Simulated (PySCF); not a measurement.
**C2H3ClO (acetyl chloride) at 3 levels**

We compute a comparison of 3 runs (HF/STO-3G, HF/3-21G, B2PLYP/cc-pVDZ) of C2H3ClO (acetyl chloride). 

The results are computed with PySCF 2.14.0.

1 further run of the same task is left out (set aside as unsound or not needed).

## (1) The system as given

The species is C2H3ClO (7 atoms), meant as a singlet with charge 0. SMILES: `CC(=O)Cl`. The shape is that of a GFN2-xTB optimisation.

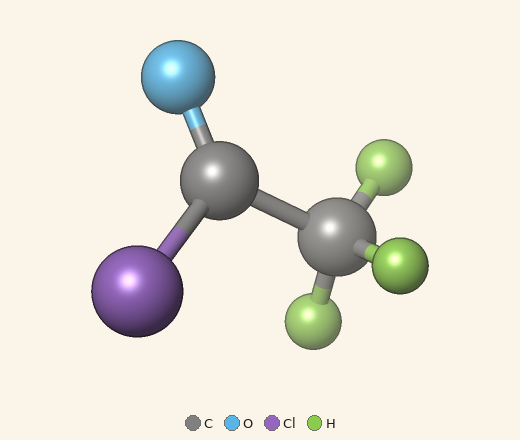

The structure, seen from a chosen angle (carbon grey, oxygen blue, chlorine purple, hydrogen green).

## (2) A single-point energy at HF/STO-3G (run 1)

input.xyz reads:

```xyz
7

C      0.139990     0.665100     0.105970
C      0.019340    -0.813610     0.022090
O      0.681950    -1.643530     0.542210
Cl    -1.330550    -1.297400    -1.028170
H      0.961280     0.926750     0.768770
H     -0.790450     1.089680     0.476020
H      0.318450     1.073010    -0.886890
```

job.py reads:

```python
# CC(=O)Cl
from pyscf import gto, scf

mol = gto.Mole()
mol.atom = 'input.xyz'
mol.verbose = 4
mol.basis = 'sto-3g'
mol.spin = 0
mol.charge = 0
mol.max_memory = 1860
mol.build()

mf = scf.RHF(mol)
mf.conv_tol = 1e-10
mf.kernel()
if not mf.converged:
    mf = mf.newton().run(mf.mo_coeff, mf.mo_occ)

etot = mf.e_tot
print('E = %.10f Eh' % etot)
```

Run with:

```console
OMP_NUM_THREADS=1 python job.py
```

The log of the run:

```text
PySCF version 2.14.0

[INPUT] num. atoms = 7
[INPUT] num. electrons = 40
[INPUT] charge = 0
[INPUT] spin (= nelec alpha-beta = 2S) = 0
[INPUT] symmetry False subgroup None
[INPUT] Mole.unit = angstrom
[INPUT] Symbol           X                Y                Z      unit          X                Y                Z       unit  Magmom
[INPUT]  1 C      0.139990000000   0.665100000000   0.105970000000 AA    0.264542760178   1.256856845448   0.200254277420 Bohr   0.0
[INPUT]  2 C      0.019340000000  -0.813610000000   0.022090000000 AA    0.036547303249  -1.537500072207   0.041744050092 Bohr   0.0
[INPUT]  3 O      0.681950000000  -1.643530000000   0.542210000000 AA    1.288698730647  -3.105821577506   1.024628402000 Bohr   0.0
[INPUT]  4 Cl    -1.330550000000  -1.297400000000  -1.028170000000 AA   -2.514375095040  -2.451730674011  -1.942959709494 Bohr   0.0
[INPUT]  5 H      0.961280000000   0.926750000000   0.768770000000 AA    1.816555929022   1.751303685941   1.452764752782 Bohr   0.0
[INPUT]  6 H     -0.790450000000   1.089680000000   0.476020000000 AA   -1.493734015162   2.059196763416   0.899547429815 Bohr   0.0
[INPUT]  7 H      0.318450000000   1.073010000000  -0.886890000000 AA    0.601783284368   2.027695028920  -1.675979202616 Bohr   0.0

nuclear repulsion = 150.332039844467
number of shells = 17
number of NR pGTOs = 81
number of NR cGTOs = 27
basis = sto-3g
ecp = {}

******** <class 'pyscf.scf.hf.RHF'> ********
method = RHF
initial guess = minao
damping factor = 0
level_shift factor = 0
DIIS = <class 'pyscf.scf.diis.CDIIS'>
diis_start_cycle = 1
diis_space = 8
diis_damp = 0
SCF conv_tol = 1e-10
SCF conv_tol_grad = None
SCF max_cycles = 50
direct_scf = True
direct_scf_tol = 1e-13
Set gradient conv threshold to 1e-05
Initial guess from minao.
init E= -605.322809093329
  HOMO = -0.337270811048158  LUMO = 0.112566099369863  gap/eV = 12.24069
cycle= 1 E= -604.777892641711  delta_E= 0.545  |g|= 0.715  |ddm|= 3.35
  HOMO = -0.272123601230771  LUMO = 0.196260591791944  gap/eV = 12.74538
cycle= 2 E= -604.874323560579  delta_E= -0.0964  |g|= 0.585  |ddm|= 1.44
  HOMO = -0.355811442875814  LUMO = 0.220585692692644  gap/eV = 15.68456
cycle= 3 E= -604.959335090733  delta_E= -0.085  |g|= 0.0513  |ddm|= 0.646
  HOMO = -0.357421522122587  LUMO = 0.257107521975603  gap/eV = 16.72219
cycle= 4 E= -604.961674693273  delta_E= -0.00234  |g|= 0.0243  |ddm|= 0.137
  HOMO = -0.368888466325702  LUMO = 0.251419330611655  gap/eV = 16.87943
cycle= 5 E= -604.962247012677  delta_E= -0.000572  |g|= 0.00864  |ddm|= 0.0837
  HOMO = -0.370246076753602  LUMO = 0.252630411262121  gap/eV = 16.94933
cycle= 6 E= -604.962315408308  delta_E= -6.84e-05  |g|= 0.00118  |ddm|= 0.035
  HOMO = -0.370722697840861  LUMO = 0.252796204570201  gap/eV = 16.96681
cycle= 7 E= -604.962316088809  delta_E= -6.81e-07  |g|= 0.000235  |ddm|= 0.00273
  HOMO = -0.370665107401012  LUMO = 0.252733842214825  gap/eV = 16.96355
cycle= 8 E= -604.962316132431  delta_E= -4.36e-08  |g|= 2.92e-05  |ddm|= 0.000803
  HOMO = -0.37066792744699  LUMO = 0.252736652341909  gap/eV = 16.96370
cycle= 9 E= -604.962316133048  delta_E= -6.17e-10  |g|= 4.14e-06  |ddm|= 0.000104
  HOMO = -0.370668178120149  LUMO = 0.252737411245379  gap/eV = 16.96373
cycle= 10 E= -604.962316133055  delta_E= -7.05e-12  |g|= 1.02e-06  |ddm|= 1.01e-05
  HOMO = -0.370668134669664  LUMO = 0.252737425444533  gap/eV = 16.96373
Extra cycle  E= -604.962316133057  delta_E= -2.16e-12  |g|= 5.16e-07  |ddm|= 2.31e-06
converged SCF energy = -604.962316133057
E = -604.9623161331 Eh
```

It took 0.54 s on 1 thread of Arm Neoverse V2, shared host; peak memory 0.099 GiB.

## (3) The energy at HF/3-21G (run 2)

start.xyz reads:

```xyz
7

C      0.139990     0.665100     0.105970
C      0.019340    -0.813610     0.022090
O      0.681950    -1.643530     0.542210
Cl    -1.330550    -1.297400    -1.028170
H      0.961280     0.926750     0.768770
H     -0.790450     1.089680     0.476020
H      0.318450     1.073010    -0.886890
```

job.py reads:

```python
from pyscf import gto, scf

mol = gto.M(
    atom='start.xyz',
    charge=0,
    verbose=4,
    max_memory=1860,
    basis='3-21g',
)

hf = scf.RHF(mol)
hf.conv_tol = 1e-10
hf.kernel()
if not hf.converged:
    hf = hf.newton().run(hf.mo_coeff, hf.mo_occ)

energy = hf.e_tot
print('E = %.10f Eh' % energy)
```

Run with:

```console
OMP_NUM_THREADS=1 python job.py
```

The log of the run:

```text
PySCF version 2.14.0

[INPUT] num. atoms = 7
[INPUT] num. electrons = 40
[INPUT] charge = 0
[INPUT] spin (= nelec alpha-beta = 2S) = 0
[INPUT] symmetry False subgroup None
[INPUT] Mole.unit = angstrom
[INPUT] Symbol           X                Y                Z      unit          X                Y                Z       unit  Magmom
[INPUT]  1 C      0.139990000000   0.665100000000   0.105970000000 AA    0.264542760178   1.256856845448   0.200254277420 Bohr   0.0
[INPUT]  2 C      0.019340000000  -0.813610000000   0.022090000000 AA    0.036547303249  -1.537500072207   0.041744050092 Bohr   0.0
[INPUT]  3 O      0.681950000000  -1.643530000000   0.542210000000 AA    1.288698730647  -3.105821577506   1.024628402000 Bohr   0.0
[INPUT]  4 Cl    -1.330550000000  -1.297400000000  -1.028170000000 AA   -2.514375095040  -2.451730674011  -1.942959709494 Bohr   0.0
[INPUT]  5 H      0.961280000000   0.926750000000   0.768770000000 AA    1.816555929022   1.751303685941   1.452764752782 Bohr   0.0
[INPUT]  6 H     -0.790450000000   1.089680000000   0.476020000000 AA   -1.493734015162   2.059196763416   0.899547429815 Bohr   0.0
[INPUT]  7 H      0.318450000000   1.073010000000  -0.886890000000 AA    0.601783284368   2.027695028920  -1.675979202616 Bohr   0.0

nuclear repulsion = 150.332039844467
number of shells = 28
number of NR pGTOs = 81
number of NR cGTOs = 46
basis = 3-21g
ecp = {}

******** <class 'pyscf.scf.hf.RHF'> ********
method = RHF
initial guess = minao
damping factor = 0
level_shift factor = 0
DIIS = <class 'pyscf.scf.diis.CDIIS'>
diis_start_cycle = 1
diis_space = 8
diis_damp = 0
SCF conv_tol = 1e-10
SCF conv_tol_grad = None
SCF max_cycles = 50
direct_scf = True
direct_scf_tol = 1e-13
Set gradient conv threshold to 1e-05
[... 1 set-up line as earlier in the session ...]
init E= -609.097895098601
  HOMO = -0.361223640044089  LUMO = 0.0462050352025405  gap/eV = 11.08670
cycle= 1 E= -608.622184792812  delta_E= 0.476  |g|= 0.77  |ddm|= 2.56
  HOMO = -0.388451646848482  LUMO = 0.0627686445194398  gap/eV = 12.27833
cycle= 2 E= -608.695105352598  delta_E= -0.0729  |g|= 0.677  |ddm|= 1.29
  HOMO = -0.444199305599315  LUMO = 0.102910127095494  gap/eV = 14.88761
cycle= 3 E= -608.777106918328  delta_E= -0.082  |g|= 0.0605  |ddm|= 0.586
  HOMO = -0.436909908898928  LUMO = 0.132123168708352  gap/eV = 15.48418
cycle= 4 E= -608.778814946118  delta_E= -0.00171  |g|= 0.0305  |ddm|= 0.107
  HOMO = -0.443297505010701  LUMO = 0.130594552384909  gap/eV = 15.61640
cycle= 5 E= -608.779327999566  delta_E= -0.000513  |g|= 0.0115  |ddm|= 0.0719
  HOMO = -0.446227125642536  LUMO = 0.131126726304176  gap/eV = 15.71060
cycle= 6 E= -608.779466959858  delta_E= -0.000139  |g|= 0.00323  |ddm|= 0.0463
  HOMO = -0.446568128844183  LUMO = 0.132029524733559  gap/eV = 15.74444
cycle= 7 E= -608.77947455275  delta_E= -7.59e-06  |g|= 0.000658  |ddm|= 0.0102
  HOMO = -0.446759231044318  LUMO = 0.131950791796716  gap/eV = 15.74750
cycle= 8 E= -608.779474758691  delta_E= -2.06e-07  |g|= 0.000161  |ddm|= 0.00133
  HOMO = -0.446770542047806  LUMO = 0.131910764501515  gap/eV = 15.74672
cycle= 9 E= -608.779474772555  delta_E= -1.39e-08  |g|= 3.95e-05  |ddm|= 0.000317
  HOMO = -0.446765371663594  LUMO = 0.131913104357419  gap/eV = 15.74664
cycle= 10 E= -608.779474773744  delta_E= -1.19e-09  |g|= 1.19e-05  |ddm|= 0.00012
  HOMO = -0.44676787648329  LUMO = 0.131910595761608  gap/eV = 15.74664
cycle= 11 E= -608.779474773848  delta_E= -1.03e-10  |g|= 2.85e-06  |ddm|= 3.94e-05
  HOMO = -0.44676757798686  LUMO = 0.131910335671776  gap/eV = 15.74663
cycle= 12 E= -608.779474773854  delta_E= -6.14e-12  |g|= 8.72e-07  |ddm|= 9.88e-06
  HOMO = -0.446767641097252  LUMO = 0.131910438003581  gap/eV = 15.74663
Extra cycle  E= -608.779474773856  delta_E= -1.82e-12  |g|= 4.99e-07  |ddm|= 1.65e-06
converged SCF energy = -608.779474773856
E = -608.7794747739 Eh
```

Run time: 0.56 s. Hardware: 1 thread of Arm Neoverse V2, shared host; peak memory 0.1 GiB.

## (4) A single-point energy at B2PLYP/cc-pVDZ (run 3)

run.py reads:

```python
# CC(=O)Cl
from pyscf import gto, dft, mp

molecule = gto.Mole()
molecule.atom = '''
C      0.264543     1.256857     0.200254
C      0.036547    -1.537500     0.041744
O      1.288699    -3.105822     1.024628
Cl    -2.514375    -2.451731    -1.942960
H      1.816556     1.751304     1.452765
H     -1.493734     2.059197     0.899547
H      0.601783     2.027695    -1.675979
'''
molecule.verbose = 3
molecule.basis = 'cc-pvdz'
molecule.unit = 'bohr'
molecule.max_memory = 1860
molecule.spin = 0
molecule.build()

ks = dft.RKS(molecule)
ks.xc = '0.53*HF + 0.47*B88, 0.73*LYP'
ks.conv_tol = 1e-10
ks.grids.level = 5
ks.kernel()
if not ks.converged:
    ks = ks.newton().run(ks.mo_coeff, ks.mo_occ)

pt = mp.MP2(ks, frozen=8).run()
etot = ks.e_tot + 0.27 * pt.e_corr
print('PT2 part  %.8f' % (0.27 * pt.e_corr))
print('Final energy', etot)
```

Run with:

```console
OMP_NUM_THREADS=1 python run.py
```

The log of the run:

```text
converged SCF energy = -612.969149613172
E(RMP2) = -613.69731318957  E_corr = -0.728163576397882
E(SCS-RMP2) = -613.676376690127  E_corr = -0.707227076955749
PT2 part  -0.19660417
Final energy -613.1657537787991
```

Run time: 13 s. Hardware: 1 thread of Arm Neoverse V2, shared host; peak memory 0.38 GiB.

## (5) All runs side by side

```
run           level  frozen core orbitals  integration grid  energy (Eh)  dipole moment (D)  HOMO energy (eV)  LUMO energy (eV)  wall time
  1       HF/STO-3G                     –                 –  -604.962316               2.62            -10.09              6.88     0.54 s
  2        HF/3-21G                     –                 –  -608.779475               3.32            -12.16              3.59     0.56 s
  3  B2PLYP/cc-pVDZ                     8                 5  -613.165754               2.84             -9.78              0.91       13 s
```

## (6) Summary of results

| quantity | value |
| --- | --- |
| run 3: total energy | -613.16575 Eh |
| run 3: dipole moment (SCF part) | 2.84 D |
| run 3: HOMO energy (SCF part's orbitals) | -9.78 eV |
| run 3: LUMO energy (SCF part's orbitals) | 0.91 eV |
| run 3: HOMO–LUMO gap (SCF part's orbitals) | 10.69 eV |

What this shows: The dipole moment (its size) runs from 2.62 D (HF/STO-3G) to 3.32 D (HF/3-21G). The HOMO–LUMO gap runs from 10.69 eV (B2PLYP/cc-pVDZ) to 16.96 eV (HF/STO-3G). The two ends differ in method and basis. A double hybrid's value is that of its SCF part. In run 1 the basis is minimal, so the values are rough. All runs together took 14 s, the longest 13 s.
